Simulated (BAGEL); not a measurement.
**GeH2O2 (SMILES [OH][Ge][OH]): B3LYP/6-31G(d) (density fitting with qzvpp-jkfit, spherical functions)**

What is the energy change on altering one bond length of GeH2O2 at B3LYP/6-31G* (density fitting with qzvpp-jkfit, spherical functions)? 

Program for the calculation: BAGEL 1.2.2.

5 further runs of the same task are left out: 4 that didn't finish, 1 set aside as unsound or not needed.

**1. Starting point**

The species is GeH2O2 (5 atoms), meant as a singlet with charge 0. As SMILES, `[OH][Ge][OH]`. The coordinates come from a PBE0-D4/def2-TZVP relaxation. This is one conformer, not always the lowest.

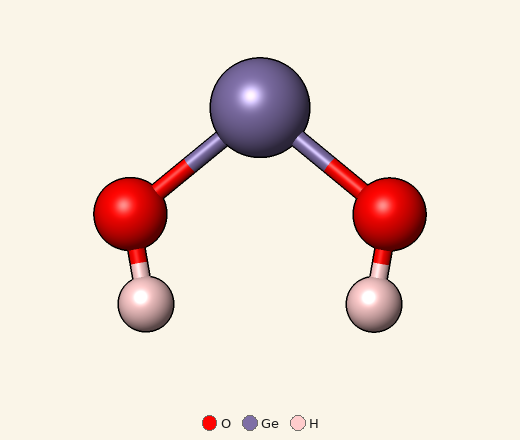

The structure, seen from a chosen angle (oxygen red, germanium purple, hydrogen pink).

**2. A single-point energy at B3LYP/6-31G(d) (density fitting with qzvpp-jkfit, spherical functions)**

File input.json:

```json
{ "bagel" : [

{
  "title" : "molecule",
  "basis" : "6-31gs.json",
  "df_basis" : "qzvpp-jkfit",
  "angstrom" : true,
  "geometry" : [
    { "atom" : "O", "xyz" : [      -1.341000,      -0.099500,      -0.377400 ] },
    { "atom" : "Ge", "xyz" : [      -0.316400,      -0.895800,       0.855300 ] },
    { "atom" : "O", "xyz" : [       1.281900,      -0.142300,       0.570200 ] },
    { "atom" : "H", "xyz" : [      -0.940900,       0.550800,      -0.961500 ] },
    { "atom" : "H", "xyz" : [       1.366400,       0.513200,      -0.127900 ] }
  ]
},

{ "title" : "ks", "xc_func" : "b3lyp" },

{ "title" : "print", "file" : "orbitals.molden", "orbitals" : true }

]}
```

The basis set 6-31G* is read from a file made from the Basis Set Exchange's data (not shown).

On the command line:

```console
$ BAGEL_NUM_THREADS=1 BAGEL input.json > input.out
```

Standard output:

```text
* using 1 threads per process

  ===============================================================
  ===============================================================

  *** Geometry ***

  { "atom" : "O", "xyz" : [     -2.534123,     -0.188028,     -0.713183 ] },
  { "atom" : "Ge", "xyz" : [     -0.597909,     -1.692817,      1.616283 ] },
  { "atom" : "O", "xyz" : [      2.422440,     -0.268908,      1.077522 ] },
  { "atom" : "H", "xyz" : [     -1.778043,      1.040861,     -1.816972 ] },
  { "atom" : "H", "xyz" : [      2.582122,      0.969807,     -0.241696 ] },

  Number of auxiliary basis functions:      456

  Since a DF basis is specified, we compute 2- and 3-index integrals:
    o Being stored without compression. Storage requirement is 0.015 GB

  Number of basis functions:       64
  Number of electrons      :       50

    * METHOD: MOLECULE                             0.20

  *** Kohn-Sham DFT ***

    * Removing 7408 points whose weight is below 1.00e-10
    * Grid points: 67122

  === Nuclear Repulsion ===
   189.6620836180

       - DIIS with orbital gradients will be used.

  === KS iteration (b3lyp / 6-31gs.json) ===
      0      -2145.35024603          0.14793106           0.20
      1      -1949.65709505          0.27416449           0.20
      2      -2129.60521851          0.13054166           0.19
      3      -2132.88881647          0.25918540           0.19
      4      -2138.33266491          0.22987206           0.19
      5      -2140.48626340          0.21913330           0.19
      6      -2140.45196395          0.21960031           0.19
      7      -2138.30440864          0.22988525           0.19
      8      -2135.94385174          0.18278111           0.19
      9      -2224.34951907          0.09506237           0.19
     10      -2206.53022723          0.37538411           0.20
     11      -2223.88623154          0.18571368           0.20
     12      -2223.70830331          0.19243936           0.20
     13      -2227.14308653          0.09443304           0.20
     14      -2227.78114486          0.04790102           0.19
     15      -2228.26942219          0.02724686           0.19
     16      -2228.44037458          0.00344168           0.20
     17      -2228.44214969          0.00275313           0.20
     18      -2228.44417785          0.00070757           0.20
     19      -2228.44432039          0.00004098           0.19
     20      -2228.44432099          0.00000929           0.20
     21      -2228.44432102          0.00000347           0.20
     22      -2228.44432102          0.00000075           0.19
     23      -2228.44432102          0.00000026           0.20
     24      -2228.44432102          0.00000009           0.20
     25      -2228.44432102          0.00000004           0.20
     26      -2228.44432102          0.00000001           0.19
    * SCF iteration converged.

    * Permanent dipole moment:
           (   -0.203226,    -0.546760,     0.537942) a.u.

    * METHOD: KS                                   5.51

    * METHOD: PRINT                                0.01

  ===============================================================
```

Wall time 6 s (1 thread of Arm Neoverse V1, shared host); peak memory 0.25 GiB.

**3. The distorted shape, same level**

File job.json:

```json
{ "bagel": [

{
  "title": "molecule",
  "basis": "6-31gs.json",
  "df_basis": "qzvpp-jkfit",
  "angstrom": "true",
  "geometry": [
    { "atom": "O", "xyz": [   -1.353672,   -0.197801,   -0.272710 ] },
    { "atom": "Ge", "xyz": [   -0.329072,   -0.994101,    0.959990 ] },
    { "atom": "O", "xyz": [    1.269228,   -0.240601,    0.674890 ] },
    { "atom": "H", "xyz": [   -0.953572,    0.452499,   -0.856810 ] },
    { "atom": "H", "xyz": [    1.366400,    0.513200,   -0.127900 ] }
  ]
},
{
  "title": "ks",
  "xc_func": "b3lyp"
},
{
  "title": "print",
  "file": "orbitals.molden",
  "orbitals": "true"
}

]}
```

The basis set 6-31G* is read from a file made from the Basis Set Exchange's data (not shown).

On the command line:

```console
$ BAGEL_NUM_THREADS=1 BAGEL job.json > job.out
```

Standard output:

```text
* using 1 threads per process

  ===============================================================
  ===============================================================

  *** Geometry ***

  { "atom" : "O", "xyz" : [     -2.558069,     -0.373790,     -0.515347 ] },
  { "atom" : "Ge", "xyz" : [     -0.621856,     -1.878579,      1.814118 ] },
  { "atom" : "O", "xyz" : [      2.398493,     -0.454670,      1.275357 ] },
  { "atom" : "H", "xyz" : [     -1.801990,      0.855099,     -1.619136 ] },
  { "atom" : "H", "xyz" : [      2.582122,      0.969807,     -0.241696 ] },

  Number of auxiliary basis functions:      456

  Since a DF basis is specified, we compute 2- and 3-index integrals:
    o Being stored without compression. Storage requirement is 0.015 GB

  Number of basis functions:       64
  Number of electrons      :       50

    * METHOD: MOLECULE                             0.20

  *** Kohn-Sham DFT ***

    * Removing 7229 points whose weight is below 1.00e-10
    * Grid points: 67301

  === Nuclear Repulsion ===
   188.7637997042

       - DIIS with orbital gradients will be used.

  === KS iteration (b3lyp / 6-31gs.json) ===
      0      -2145.51675972          0.14793564           0.21
      1      -1950.40286256          0.27676725           0.20
      2      -2129.93881233          0.13036695           0.20
      3      -2132.32798499          0.26592527           0.20
      4      -2138.20060924          0.23174774           0.20
      5      -2139.37170456          0.22484503           0.20
      6      -2140.85198508          0.21954630           0.20
      7      -2139.25078454          0.22700212           0.20
      8      -2136.27102024          0.18279794           0.20
      9      -2224.05398687          0.09917150           0.20
     10      -2219.25769549          0.26414966           0.20
     11      -2223.71367611          0.18528442           0.20
     12      -2225.26116051          0.15165017           0.20
     13      -2228.14144578          0.03818195           0.20
     14      -2228.17447480          0.02981095           0.20
     15      -2228.33364337          0.01926174           0.20
     16      -2228.43064181          0.00265185           0.20
     17      -2228.43184878          0.00147584           0.20
     18      -2228.43247468          0.00019712           0.20
     19      -2228.43248646          0.00006556           0.20
     20      -2228.43248715          0.00003423           0.20
     21      -2228.43248753          0.00000354           0.20
     22      -2228.43248753          0.00000424           0.20
     23      -2228.43248753          0.00000148           0.20
     24      -2228.43248753          0.00000014           0.20
     25      -2228.43248753          0.00000003           0.20
     26      -2228.43248753          0.00000001           0.20
     27      -2228.43248753          0.00000000           0.20
    * SCF iteration converged.

    * Permanent dipole moment:
           (   -0.200106,    -0.554253,     0.547384) a.u.

    * METHOD: KS                                   5.82

    * METHOD: PRINT                                0.01

  ===============================================================
```

It took 6.3 s on 1 thread of Arm Neoverse V1, shared host; peak memory 0.25 GiB.

**4. Outcome**

At B3LYP/6-31G* (density fitting with qzvpp-jkfit, spherical functions):

| quantity | value |
| --- | --- |
| first shape: total energy | -2228.44432 Eh |
| first shape: dipole moment | 2.02 D |
| first shape: HOMO energy | -7.61 eV |
| first shape: LUMO energy | -1.56 eV |
| first shape: HOMO–LUMO gap | 6.05 eV |
| distorted shape: total energy | -2228.43249 Eh |
| distorted shape: dipole moment | 2.04 D |
| distorted shape: HOMO energy | -7.61 eV |
| distorted shape: LUMO energy | -1.54 eV |
| distorted shape: HOMO–LUMO gap | 6.07 eV |
| energy change with the O3–H5 bond stretched from 0.961 to 1.105 Å | 0.322 eV |

In words: With the O3–H5 bond stretched from 0.961 to 1.105 Å the energy rises by 0.32 eV (31.1 kJ/mol). The first shape isn't relaxed at this level, so the change isn't measured from a minimum.
